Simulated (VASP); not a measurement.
# InSe monolayer under biaxial strain, part 7 of 7

How do the gap and the band positions of InSe monolayer follow biaxial strain?

VASP 6.6.1, plane waves and PAW; the level of theory is named at each step.

So far. Step 19 (Strained, atoms relaxed, biaxial strain 0.03): The run ended after 7 ionic steps, 0.028 eV below its first step, once the forces on the free atoms met EDIFFG = -0.015.

## (20) Strained, levels with spin-orbit coupling, biaxial strain 0.03

This step: PBE with D3(BJ), spin-orbit coupling; plane waves and PAW (In, Se) (VASP 6.6.1).

INCAR

```
SYSTEM = InSe
PREC = Normal
ENCUT = 350
EDIFF = 1E-06
NELM = 120
ISMEAR = 0
SIGMA = 0.03
LREAL = .FALSE.
ALGO = Fast
GGA = PE
IVDW = 12
LNONCOLLINEAR = .TRUE.
MAGMOM = 0 0 0 0 0 0 0 0 0 0 0 0
NBANDS = 30
GGA_COMPAT = .FALSE.
LASPH = .TRUE.
LSORBIT = .TRUE.
LWAVE = .FALSE.
LCHARG = .FALSE.
KPAR = 4
IDIPOL = 3
LDIPOL = .TRUE.
DIPOL = 0.5 0.5 0.5
LVHAR = .TRUE.
LVACPOTAV = .TRUE.
```

POSCAR

```
InSe
1.0
    4.1588520614      0.0000000000      0.0000000000
   -2.0794260307      3.6016715358      0.0000000000
    0.0000000000      0.0000000000     22.0000000000
In Se
2 2
Direct
    0.3333333333      0.6666666667      0.4365060178
    0.3333333333      0.6666666667      0.5634939822
    0.6666666667      0.3333333333      0.3802959337
    0.6666666667      0.3333333333      0.6197040663
```

KPOINTS

```
Automatic mesh
0
Gamma
9 9 1
0 0 0
```

KPOINTS_OPT

```
Line mode
14
Line-mode
Reciprocal
  0.00000000   0.00000000   0.00000000 GAMMA
  0.50000000   0.00000000   0.00000000 M

  0.50000000   0.00000000   0.00000000 M
  0.33333333   0.33333333   0.00000000 K

  0.33333333   0.33333333   0.00000000 K
  0.00000000   0.00000000   0.00000000 GAMMA
```

Potentials, in the order of the species: In and Se (PBE family, release 64).

Run with:

```
> mpirun -np 4 vasp_ncl
```

Log:

```text
[... set-up lines as in an earlier step ...]
 entering main loop
       N       E                     dE             d eps       ncg     rms          rms(c)
DAV:   1     0.102684723324E+03    0.10268E+03   -0.42287E+03  1148   0.605E+02
DAV:   2     0.185522441960E+01   -0.10083E+03   -0.97060E+02  1692   0.131E+02
DAV:   3    -0.142302729079E+02   -0.16085E+02   -0.15904E+02  1468   0.566E+01
DAV:   4    -0.147769706415E+02   -0.54670E+00   -0.54532E+00  1402   0.129E+01
[...]
RMM:  20    -0.142712692489E+02   -0.68010E-05   -0.17291E-07   907   0.153E-03    0.539E-04
RMM:  21    -0.142712742016E+02   -0.49527E-05   -0.29006E-07  1019   0.166E-03    0.995E-04
RMM:  22    -0.142712751462E+02   -0.94452E-06   -0.37010E-08   633   0.841E-04
 [... a notice as in an earlier step ...]

   1 F= -.15105752E+02 E0= -.15105752E+02  d E =-.361376E-12  mag=     0.0000     0.0000     0.0000
 Start KPOINTS_OPT (optional k-point list driver)
k-point batch [1-19\42]
       N       E                     dE             ncg
DAV:   1    -0.372776402691E+03   -0.50724E+04     1148
DAV:   2    -0.222628190300E+04   -0.18535E+04     1722
DAV:   3    -0.252327293214E+04   -0.29699E+03     1426
DAV:   4    -0.253363669597E+04   -0.10364E+02     1390
[...]
DAV:   8    -0.253391495381E+04   -0.17973E-04     1422
DAV:   9    -0.253391495482E+04   -0.10075E-05     1180
DAV:  10    -0.253391495488E+04   -0.67030E-07      938
[...]
k-point batch [39-42\42]
       N       E                     dE             ncg
DAV:   1     0.533533115115E+04   -0.11630E+03      240
DAV:   2     0.496523012583E+04   -0.37010E+03      388
DAV:   3     0.489640036180E+04   -0.68830E+02      312
DAV:   4     0.489435073996E+04   -0.20496E+01      300
DAV:   5     0.489429017282E+04   -0.60567E-01      344
DAV:   6     0.489428822388E+04   -0.19489E-02      316
DAV:   7     0.489428811092E+04   -0.11296E-03      360
DAV:   8     0.489428810715E+04   -0.37709E-05      300
DAV:   9     0.489428810690E+04   -0.24728E-06      296
```

Run time: 4.2 min. Hardware: 4 MPI ranks of AMD EPYC 7571, shared host; peak memory 2.1 GiB.

From OUTCAR (step 20):

```text
 Edisp (eV)   -0.83448

  Total      -1.67835    -1.67835    -0.04892     0.00000     0.00000    -0.00000
  in kB      -8.16006    -8.16006    -0.23787     0.00000     0.00000    -0.00000
  external pressure =       -5.52 kB  Pullay stress =        0.00 kB

 POSITION                                       TOTAL-FORCE (eV/Angst)
 -----------------------------------------------------------------------------------
     -0.00000      2.40111      9.60313         0.000000     -0.000000      0.003153
     -0.00000      2.40111     12.39687         0.000000      0.000000     -0.003153
      2.07943      1.20056      8.36651        -0.000000     -0.000000      0.003148
      2.07943      1.20056     13.63349        -0.000000     -0.000000     -0.003148
 -----------------------------------------------------------------------------------
    total drift:                               -0.000002      0.000001      0.000000

  FREE ENERGIE OF THE ION-ELECTRON SYSTEM (eV)
  ---------------------------------------------------
  free  energy   TOTEN  =       -15.1057521006 eV

  energy  without entropy=      -15.1057521006  energy(sigma->0) =      -15.10575210

[... 2 parts as in an earlier step ...]

[... 1 further part left out ...]
[key lines of the parts left out:]
E-fermi :  -2.7724
```

On-site spin-orbit energy by atom:

| atom | on-site spin-orbit energy (eV) |
| --- | --- |
| In1 | -0.0317 |
| In2 | -0.0317 |
| Se3 | -0.0424 |
| Se4 | -0.0424 |

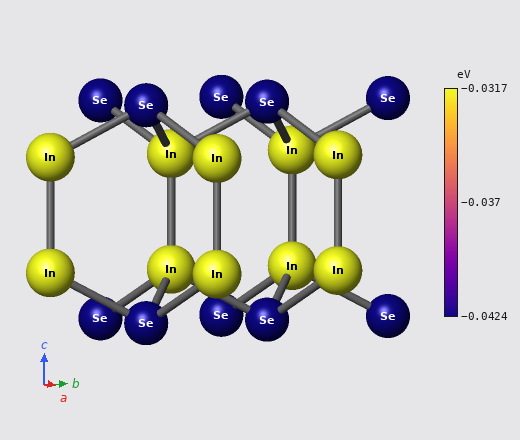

Atoms coloured by on-site spin-orbit energy. 1×2×1 cells are drawn. Some periodic images of atoms are drawn too.

## (21) Strained, atoms relaxed, biaxial strain 0.04

This step: PBE with D3(BJ); plane waves and PAW (In, Se) (VASP 6.6.1).

INCAR

```
SYSTEM = InSe
PREC = Normal
ENCUT = 350
EDIFF = 1E-06
NELM = 120
ISMEAR = 0
SIGMA = 0.03
LREAL = .FALSE.
ALGO = Fast
GGA = PE
IVDW = 12
NBANDS = 15
LORBIT = 11
LWAVE = .FALSE.
LCHARG = .FALSE.
KPAR = 4
IBRION = 2
NSW = 30
ISIF = 2
EDIFFG = -0.015
POTIM = 0.4
MAXMIX = 40
IDIPOL = 3
LDIPOL = .TRUE.
DIPOL = 0.5 0.5 0.5
```

POSCAR

```
InSe
1.0
    4.1992292659      0.0000000000      0.0000000000
   -2.0996146330      3.6366392207      0.0000000000
    0.0000000000      0.0000000000     22.0000000000
In Se
2 2
Direct
    0.3333333333      0.6666666667      0.4366860628
    0.3333333333      0.6666666667      0.5633139372
    0.6666666667      0.3333333333      0.3773759262
    0.6666666667      0.3333333333      0.6226240738
```

KPOINTS is that of step 20.

Run with:

```
> mpirun -np 4 vasp_std
```

Log:

```text
[... set-up lines as in an earlier step ...]
 entering main loop
       N       E                     dE             d eps       ncg     rms          rms(c)
DAV:   1     0.100272370420E+03    0.10027E+03   -0.44746E+03   360   0.612E+02
DAV:   2    -0.391241247802E+00   -0.10066E+03   -0.96772E+02   537   0.123E+02
DAV:   3    -0.142838361815E+02   -0.13893E+02   -0.13747E+02   479   0.538E+01
DAV:   4    -0.146621264832E+02   -0.37829E+00   -0.37745E+00   465   0.109E+01
[...]
RMM:  15    -0.141372011204E+02   -0.79646E-05   -0.32889E-06   282   0.810E-03    0.437E-03
RMM:  16    -0.141372213895E+02   -0.20269E-04   -0.41853E-06   289   0.772E-03    0.285E-03
RMM:  17    -0.141372219800E+02   -0.59049E-06   -0.60198E-07   255   0.323E-03
   1 F= -.14945529E+02 E0= -.14945529E+02  d E =-.149455E+02
[... from here on, the cycles between the ionic steps are left out ...]
   2 F= -.14976697E+02 E0= -.14976697E+02  d E =-.311680E-01
   3 F= -.14982024E+02 E0= -.14982024E+02  d E =-.364948E-01
   4 F= -.14982030E+02 E0= -.14982030E+02  d E =-.365010E-01
   5 F= -.14984941E+02 E0= -.14984941E+02  d E =-.291049E-02
   6 F= -.14991245E+02 E0= -.14991245E+02  d E =-.921487E-02
   7 F= -.14992176E+02 E0= -.14992176E+02  d E =-.101455E-01
   8 F= -.14993760E+02 E0= -.14993760E+02  d E =-.117295E-01
[...]
reached required accuracy - stopping structural energy minimisation
```

Wall time 1.7 min (4 MPI ranks); peak memory 0.84 GiB; 5.5 min of CPU time.

Parts of OUTCAR (step 21):

```text
 Edisp (eV)   -0.82360

 Edisp (eV)   -0.81948

  Total      -2.15190    -2.15190    -0.02121     0.00000     0.00000    -0.00000
  in kB     -10.26219   -10.26219    -0.10117     0.00000     0.00000    -0.00000
  external pressure =       -6.88 kB  Pullay stress =        0.00 kB

 POSITION                                       TOTAL-FORCE (eV/Angst)
 -----------------------------------------------------------------------------------
     -0.00000      2.42443      9.60121        -0.000000      0.000000      0.009585
     -0.00000      2.42443     12.39879        -0.000000      0.000000     -0.009585
      2.09961      1.21221      8.38899         0.000000     -0.000000     -0.001228
      2.09961      1.21221     13.61101         0.000000     -0.000000      0.001228
 -----------------------------------------------------------------------------------
    total drift:                               -0.000001      0.000000      0.000000

  FREE ENERGIE OF THE ION-ELECTRON SYSTEM (eV)
  ---------------------------------------------------
  free  energy   TOTEN  =       -14.9937595379 eV

  energy  without entropy=      -14.9937595379  energy(sigma->0) =      -14.99375954

[... 2 parts as in an earlier step ...]

[... 2 further parts left out ...]
[key lines of the parts left out:]
E-fermi :  -2.7769
```

The run ended after 8 ionic steps, 0.048 eV below its first step, once the forces on the free atoms met EDIFFG = -0.015.

## (22) Strained, levels with spin-orbit coupling, biaxial strain 0.04

This step: PBE with D3(BJ), spin-orbit coupling; plane waves and PAW (In, Se) (VASP 6.6.1).

INCAR

```
SYSTEM = InSe
PREC = Normal
ENCUT = 350
EDIFF = 1E-06
NELM = 120
ISMEAR = 0
SIGMA = 0.03
LREAL = .FALSE.
ALGO = Fast
GGA = PE
IVDW = 12
LNONCOLLINEAR = .TRUE.
MAGMOM = 0 0 0 0 0 0 0 0 0 0 0 0
NBANDS = 30
GGA_COMPAT = .FALSE.
LASPH = .TRUE.
LSORBIT = .TRUE.
LWAVE = .FALSE.
LCHARG = .FALSE.
KPAR = 4
IDIPOL = 3
LDIPOL = .TRUE.
DIPOL = 0.5 0.5 0.5
LVHAR = .TRUE.
LVACPOTAV = .TRUE.
```

POSCAR

```
InSe
1.0
    4.1992292659      0.0000000000      0.0000000000
   -2.0996146330      3.6366392207      0.0000000000
    0.0000000000      0.0000000000     22.0000000000
In Se
2 2
Direct
    0.3333333333      0.6666666667      0.4364185614
    0.3333333333      0.6666666667      0.5635814386
    0.6666666667      0.3333333333      0.3813178245
    0.6666666667      0.3333333333      0.6186821755
```

KPOINTS is that of step 21.

KPOINTS_OPT is that of step 20.

Run with:

```
> mpirun -np 4 vasp_ncl
```

Log:

```text
[... set-up lines as in an earlier step ...]
 entering main loop
       N       E                     dE             d eps       ncg     rms          rms(c)
DAV:   1     0.103691601616E+03    0.10369E+03   -0.42625E+03  1140   0.607E+02
DAV:   2     0.229337923717E+01   -0.10140E+03   -0.97631E+02  1676   0.130E+02
DAV:   3    -0.141803578807E+02   -0.16474E+02   -0.16284E+02  1466   0.568E+01
DAV:   4    -0.147608595047E+02   -0.58050E+00   -0.57884E+00  1410   0.132E+01
[...]
RMM:  20    -0.142493638523E+02   -0.44402E-05   -0.68908E-08   725   0.116E-03    0.679E-04
RMM:  21    -0.142493692845E+02   -0.54321E-05   -0.32387E-07  1000   0.180E-03    0.738E-04
RMM:  22    -0.142493702540E+02   -0.96955E-06   -0.37176E-08   636   0.900E-04
 [... a notice as in an earlier step ...]

   1 F= -.15068855E+02 E0= -.15068855E+02  d E =-.318244E-16  mag=     0.0000     0.0000     0.0000
 Start KPOINTS_OPT (optional k-point list driver)
k-point batch [1-19\42]
       N       E                     dE             ncg
DAV:   1    -0.398029215608E+03   -0.50271E+04     1148
DAV:   2    -0.223933692783E+04   -0.18413E+04     1704
DAV:   3    -0.253595841592E+04   -0.29662E+03     1392
DAV:   4    -0.254668500575E+04   -0.10727E+02     1478
DAV:   5    -0.254696089546E+04   -0.27589E+00     1536
DAV:   6    -0.254696927766E+04   -0.83822E-02     1484
DAV:   7    -0.254696968294E+04   -0.40528E-03     1560
DAV:   8    -0.254696970063E+04   -0.17693E-04     1444
DAV:   9    -0.254696970161E+04   -0.98179E-06     1202
[...]
k-point batch [39-42\42]
       N       E                     dE             ncg
DAV:   1     0.516575151126E+04   -0.12822E+03      240
DAV:   2     0.479880435871E+04   -0.36695E+03      376
DAV:   3     0.473431038393E+04   -0.64494E+02      300
DAV:   4     0.473246031834E+04   -0.18501E+01      312
DAV:   5     0.473240283208E+04   -0.57486E-01      346
DAV:   6     0.473240139480E+04   -0.14373E-02      328
DAV:   7     0.473240131435E+04   -0.80454E-04      370
DAV:   8     0.473240131198E+04   -0.23632E-05      304
DAV:   9     0.473240131183E+04   -0.15520E-06      234
```

Elapsed: 5.4 min, on 4 MPI ranks; peak memory 2.2 GiB.

From OUTCAR (step 22):

```text
 Edisp (eV)   -0.81948

  Total      -2.15722    -2.15722    -0.05054     0.00000    -0.00000     0.00000
  in kB     -10.28757   -10.28757    -0.24102     0.00000    -0.00000     0.00000
  external pressure =       -6.94 kB  Pullay stress =        0.00 kB

 POSITION                                       TOTAL-FORCE (eV/Angst)
 -----------------------------------------------------------------------------------
     -0.00000      2.42443      9.60121        -0.000000      0.000000      0.015326
     -0.00000      2.42443     12.39879        -0.000000      0.000000     -0.015326
      2.09961      1.21221      8.38899        -0.000000      0.000000     -0.001966
      2.09961      1.21221     13.61101         0.000000      0.000000      0.001966
 -----------------------------------------------------------------------------------
    total drift:                               -0.000001      0.000001      0.000000

  FREE ENERGIE OF THE ION-ELECTRON SYSTEM (eV)
  ---------------------------------------------------
  free  energy   TOTEN  =       -15.0688547120 eV

  energy  without entropy=      -15.0688547120  energy(sigma->0) =      -15.06885471

[... 2 parts as in an earlier step ...]

[... 1 further part left out ...]
[key lines of the parts left out:]
E-fermi :  -2.7546
```

## (23) All strains together

This step: monolayer under biaxial strain, PBE + D3(BJ); plane waves and PAW (VASP 6.6.1).

No new run; the numbers come from the runs before.

Numbers from this step:

```
lattice a : 4.038 Å
```

Gaps on mesh and path; the strain energy is without spin-orbit coupling. Strain series, by row:

| biaxial strain (%) | strain energy (J/m²) | thickness (Å) | gap with spin-orbit coupling (eV) | least direct gap (eV) | highest filled level below the vacuum (eV) |
| --- | --- | --- | --- | --- | --- |
| -4 | 0.1156 | 5.569 | 1.898 | 1.898 | 5.861 |
| -3 | 0.06325 | 5.525 | 1.911 | 1.911 | 5.968 |
| -2 | 0.02725 | 5.482 | 1.907 | 1.907 | 6.068 |
| -1 | 0.006637 | 5.429 | 1.77 | 1.796 | 6.038 |
| 0 | -1.93e-7 | 5.395 | 1.603 | 1.64 | 5.988 |
| 1 | 0.006792 | 5.353 | 1.433 | 1.481 | 5.935 |
| 2 | 0.02617 | 5.31 | 1.266 | 1.323 | 5.886 |
| 3 | 0.05727 | 5.267 | 1.105 | 1.173 | 5.842 |
| 4 | 0.09922 | 5.222 | 0.9448 | 1.029 | 5.799 |

## (24) Results

```json
{
  "lattice a": "4.04 Å"
}
```

The gap with spin-orbit coupling runs from 1.90 eV at -4 % to 0.94 eV at +4 %; the largest value among the strains run is 1.91 eV, at -3 %, and the band edges may change valleys between rows. Under tension its steps for each per cent are -169, -168, -161 and -160 meV. A cubic fit of the strain energy gives a curvature of 67 N/m in E = k ε², which is C11 + C12 for this hexagonal sheet. The sheet's thickness goes from 5.57 to 5.22 Å. Gaps are read on mesh and path and are too small at this level. The small cell can't ripple under compression.

[Lines on the potential files, build, host, timing and source positions are cut from VASP's logs without a mark.]

[Logs are printed without paths, hosts, clocks, repeated set-up lines and the standing remarks that a program may print on its own settings, such as how far it seeks lower states.]

[Hosts, paths, dates, database ids (printed as entryN), source tags and the programs' standing remarks are cut or masked in the printed files.]

[Runs that stopped without an error message from VASP are left out.]

[In band tables of VASP the shares of atoms and orbitals are scaled to a sum of 1 inside the atoms' spheres.]
